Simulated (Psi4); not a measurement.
## Run report: BCl2O, single-point calculation

BCl2O, multiplicity 2, computed with B3LYP/def2-SVP, UKS, dispersion D3(BJ) (Psi4 1.11).

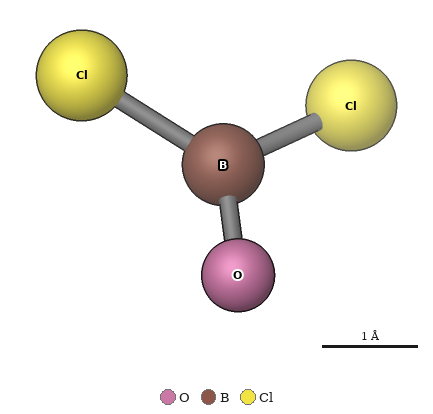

Figure 1. The structure (ball-and-stick view, seen at a tilt).

### Input file (input.in)
```
memory 1600 MB

molecule geom {
  0 2
  O
  B 1 1.330628
  Cl 2 1.752339 1 118.05038
  Cl 2 1.762875 1 123.20467 3 -179.97514
  units angstrom
  symmetry c1
}

set {
  reference uks
}

e, wfn = energy('b3lyp-d3bj2b/def2-SVP', return_wfn=True)
```

Machine: 1 thread of AMD EPYC (Zen 3), 192 GiB of memory available, shared host.

Launched with:
```bash
psi4 -i input.in -o input.out -n 1
```

### Log
```
Psi4 1.11 release

   => Loading Basis Set <=

    Name: DEF2-SVP
    Role: ORBITAL
    Keyword: BASIS

   => B3LYP-D3(BJ): Empirical Dispersion <=

        s6 =       1.000000
        s8 =       1.988900
        a1 =       0.398100
        a2 =       4.421100

         ---------------------------------------------------------
                                   SCF
                              UKS Reference
                        1 Threads,   1525 MiB Core
         ---------------------------------------------------------

  ==> Geometry <==

    Molecular point group: c1
    Full point group: C1

    Geometry (in Angstrom), charge = 0, multiplicity = 2:

       Center              X                  Y                   Z               Mass
    ------------   -----------------  -----------------  -----------------  -----------------
         O            0.000230860549     0.025779714365    -1.756567089454    15.994914619570
         B            0.000230860549     0.025779714365    -0.425939089454    11.009305360000
         CL           0.000230860549    -1.520719815434     0.398094389994    34.968852682000
         CL          -0.000409139462     1.500811782303     0.539466656634    34.968852682000

  Running in c1 symmetry.

  Rotational constants: A =      0.25296  B =      0.10531  C =      0.07435 [cm^-1]
  Rotational constants: A =   7583.44678  B =   3157.08024  C =   2229.08522 [MHz]
  Nuclear repulsion =  171.156817933836749

  Charge       = 0
  Multiplicity = 2
  Electrons    = 47
  Nalpha       = 24
  Nbeta        = 23

  ==> Algorithm <==

  SCF Algorithm Type is DF.
  DIIS enabled.
  MOM disabled.
  Fractional occupation disabled.
  Guess Type is SAD.
  Energy threshold   = 1.00e-06
  Density threshold  = 1.00e-06
  Integral threshold = 1.00e-12

  ==> Primary Basis <==

  Basis Set: DEF2-SVP
    Blend: DEF2-SVP
    Number of shells: 28
    Number of basis functions: 64
    Number of Cartesian functions: 68
    Spherical Harmonics?: true
    Max angular momentum: 2

  ==> DFT Potential <==

   => LibXC <=

    Version 7.1.2

   => Composite Functional: B3LYP-D3BJ2B <=

    B3LYP-d3bj2b Hyb-GGA Exchange-Correlation Functional

    Deriv               =              1
    GGA                 =           TRUE
    Meta                =          FALSE

    Exchange Hybrid     =           TRUE
    MP2 Hybrid          =          FALSE

   => Exchange Functionals <=

    0.0800   Slater exchange
    0.7200         Becke 88

   => Exact (HF) Exchange <=

    0.2000               HF

   => Correlation Functionals <=

    0.1900   Vosko, Wilk & Nusair (VWN5_RPA)
    0.8100   Lee, Yang & Parr

   => LibXC Density Thresholds  <==

    XC_HYB_GGA_XC_B3LYP:  1.00E-15

   => Molecular Quadrature <=

    Radial Scheme          =       TREUTLER
    Pruning Scheme         =           NONE
    Nuclear Scheme         =       TREUTLER

    Blocking Scheme        =         OCTREE
    BS radius alpha        =              1
    Pruning alpha          =              1
    Radial Points          =             75
    Spherical Points       =            302
    Total Points           =          84899
    Total Blocks           =            703
    Max Points             =            255
    Max Functions          =             62
    Weights Tolerance      =       1.00E-15

   => Loading Basis Set <=

    Name: (DEF2-SVP AUX)
    Role: JKFIT
    Keyword: DF_BASIS_SCF

  ==> Integral Setup <==

  DFHelper Memory: AOs need 0.014 GiB; user supplied 0.992 GiB.
  SCF_SUBTYPE=INCORE selected. In-core MEM_DF algorithm will be used.
  Using in-core AOs.

  ==> MemDFJK: Density-Fitted J/K Matrices <==

    J tasked:                   Yes
    K tasked:                   Yes
    wK tasked:                   No
    Memory [MiB]:              1015
    Algorithm:                 Core
    Schwarz Cutoff:           1E-12
    Mask sparsity (%):       2.0508
    Fitting Condition:        1E-10

   => Auxiliary Basis Set <=

  Basis Set: (DEF2-SVP AUX)
    Blend: DEF2-UNIVERSAL-JKFIT
    Number of shells: 126
    Number of basis functions: 408
    Number of Cartesian functions: 492
    Spherical Harmonics?: true
    Max angular momentum: 4

  Cached 100.0% of DFT collocation blocks in 0.125 [GiB].

  Minimum eigenvalue in the overlap matrix is 1.8329465781E-02.
  Reciprocal condition number of the overlap matrix is 4.9817665427E-03.
    Using symmetric orthogonalization.

  ==> Pre-Iterations <==

  SCF Guess: Superposition of Atomic Densities via on-the-fly atomic UHF (no occupation information).

   -------------------------
    Irrep   Nso     Nmo
   -------------------------
     A         64      64
   -------------------------
    Total      64      64
   -------------------------

  ==> Iterations <==

                           Total Energy        Delta E     RMS |[F,P]|

   @DF-UKS iter SAD: -1019.88584558177706   -1.01989e+03   0.00000e+00
   @DF-UKS iter   1: -1019.80952540067631    7.63202e-02   1.30091e-02 DIIS/ADIIS
   @DF-UKS iter   2: -1017.18489425890618    2.62463e+00   3.52841e-02 DIIS/ADIIS
   @DF-UKS iter   3: -1020.06470782857673   -2.87981e+00   8.28437e-03 DIIS/ADIIS
   @DF-UKS iter   4: -1020.18111837188303   -1.16411e-01   3.43362e-03 DIIS/ADIIS
   @DF-UKS iter   5: -1020.19584141136988   -1.47230e-02   1.87333e-03 DIIS/ADIIS
   @DF-UKS iter   6: -1020.20361722394830   -7.77581e-03   3.88645e-04 DIIS/ADIIS
   @DF-UKS iter   7: -1020.20397714583964   -3.59922e-04   5.20864e-05 DIIS
   @DF-UKS iter   8: -1020.20399019359206   -1.30478e-05   2.14839e-05 DIIS
   @DF-UKS iter   9: -1020.20399249891057   -2.30532e-06   1.01396e-05 DIIS
   @DF-UKS iter  10: -1020.20399283116967   -3.32259e-07   3.07748e-06 DIIS
   @DF-UKS iter  11: -1020.20399285680435   -2.56347e-08   1.12903e-06 DIIS
   @DF-UKS iter  12: -1020.20399286026611   -3.46176e-09   2.38518e-07 DIIS
  Energy and wave function converged.

  ==> Post-Iterations <==

   Electrons on quadrature grid:
      Nalpha   =   24.0000009734 ; deviation = 9.734e-07
      Nbeta    =   23.0000007512 ; deviation = 7.512e-07
      Ntotal   =   47.0000017246 ; deviation = 1.725e-06

   @Spin Contamination Metric:   4.629304457E-03
   @S^2 Expected:                7.500000000E-01
   @S^2 Observed:                7.546293045E-01
   @S   Expected:                5.000000000E-01
   @S   Observed:                5.000000000E-01

    Orbital Energies [Eh]
    ---------------------

    Alpha Occupied:

       1A   -101.533927     2A   -101.531885     3A    -19.232161
       4A     -9.489236     5A     -9.486872     6A     -7.256331
       7A     -7.253971     8A     -7.249450     9A     -7.249229
      10A     -7.247027    11A     -7.246841    12A     -6.880553
      13A     -1.045382    14A     -0.876017    15A     -0.849396
      16A     -0.524407    17A     -0.498796    18A     -0.471100
      19A     -0.436213    20A     -0.396564    21A     -0.365760
      22A     -0.359401    23A     -0.347909    24A     -0.332660

    Alpha Virtual:

      25A     -0.014025    26A      0.064871    27A      0.132167
      28A      0.177467    29A      0.187661    30A      0.214095
      31A      0.272318    32A      0.418188    33A      0.589312
      34A      0.592401    35A      0.592974    36A      0.652321
      37A      0.703013    38A      0.704739    39A      0.733949
      40A      0.744125    41A      0.744728    42A      0.747166
      43A      0.777724    44A      0.802733    45A      0.857506
      46A      0.864610    47A      0.888278    48A      0.992539
      49A      1.044715    50A      1.049334    51A      1.075218
      52A      1.125534    53A      1.203915    54A      1.269272
      55A      1.286643    56A      1.332317    57A      1.479478
      58A      1.532549    59A      1.760122    60A      2.547613
      61A      2.557145    62A      2.882272    63A      2.942512
      64A      3.274425

    Beta Occupied:

       1A   -101.533020     2A   -101.531216     3A    -19.209236
       4A     -9.488394     5A     -9.486255     6A     -7.254568
       7A     -7.252613     8A     -7.248761     9A     -7.247812
      10A     -7.246698    11A     -7.245671    12A     -6.881741
      13A     -0.988757    14A     -0.868754    15A     -0.844140
      16A     -0.513563    17A     -0.455575    18A     -0.454536
      19A     -0.424480    20A     -0.355051    21A     -0.346954
      22A     -0.346461    23A     -0.334650

    Beta Virtual:

      24A     -0.216280    25A     -0.011512    26A      0.067860
      27A      0.133943    28A      0.185495    29A      0.201441
      30A      0.219343    31A      0.270856    32A      0.424810
      33A      0.591034    34A      0.595243    35A      0.600223
      36A      0.657043    37A      0.703905    38A      0.711482
      39A      0.738386    40A      0.747528    41A      0.748396
      42A      0.752523    43A      0.785685    44A      0.810655
      45A      0.862825    46A      0.865641    47A      0.895515
      48A      1.003101    49A      1.054293    50A      1.057322
      51A      1.126270    52A      1.140283    53A      1.204105
      54A      1.283162    55A      1.286167    56A      1.339331
      57A      1.480110    58A      1.545202    59A      1.771673
      60A      2.619195    61A      2.633860    62A      2.894141
      63A      3.002871    64A      3.303487

    Final Occupation by Irrep:
              A
    DOCC [    23 ]
    SOCC [     1 ]
    NA   [    24 ]
    NB   [    23 ]

  @DF-UKS Final Energy: -1020.20399286026611

   => Energetics <=

    Nuclear Repulsion Energy =            171.1568179338367486
    One-Electron Energy =               -1747.3055368868267578
    Two-Electron Energy =                 611.6822923447047060
    DFT Exchange-Correlation Energy =     -55.7311493873471520
    Empirical Dispersion Energy =          -0.0064168646336315
    VV10 Nonlocal Energy =                  0.0000000000000000
    Total Energy =                      -1020.2039928602661121

  UHF NO Occupations:
  HONO-2 :   22  A 1.9992878
  HONO-1 :   23  A 1.9990126
  HONO-0 :   24  A 1.0000000
  LUNO+0 :   25  A 0.0009874
  LUNO+1 :   26  A 0.0007122
  LUNO+2 :   27  A 0.0004314
  LUNO+3 :   28  A 0.0001027

Computation Completed

Properties will be evaluated at   0.000000,   0.000000,   0.000000 [a0]

Properties computed using the SCF density matrix

 Multipole Moments:

 ------------------------------------------------------------------------------------
     Multipole            Electronic (a.u.)      Nuclear  (a.u.)        Total (a.u.)
 ------------------------------------------------------------------------------------

 L = 1.  Multiply by 2.5417464519 to convert [e a0] to [Debye]
 Dipole X            :          0.0001648           -0.0000558            0.0001090
 Dipole Y            :         -0.0062700           -0.0062366           -0.0125066
 Dipole Z            :          0.7434241           -0.4605156            0.2829085
 Magnitude           :                                                    0.2831848

 ------------------------------------------------------------------------------------

	total time  =          8 seconds =       0.13 minutes

    Psi4 run time: 0:00:08.15
```

### Results in brief

```json
{"quantity": "outcome", "value": "converged"}
{"quantity": "total energy", "value": "−1020.203993 hartree"}
{"quantity": "dispersion energy", "value": "−0.006417 hartree"}
{"quantity": "basis functions", "value": "64"}
{"quantity": "⟨S²⟩", "value": "0.755"}
{"quantity": "dipole moment", "value": "0.72 D"}
{"quantity": "wall time", "value": "9.9 s"}
{"quantity": "peak memory", "value": "0.35 GiB"}
```
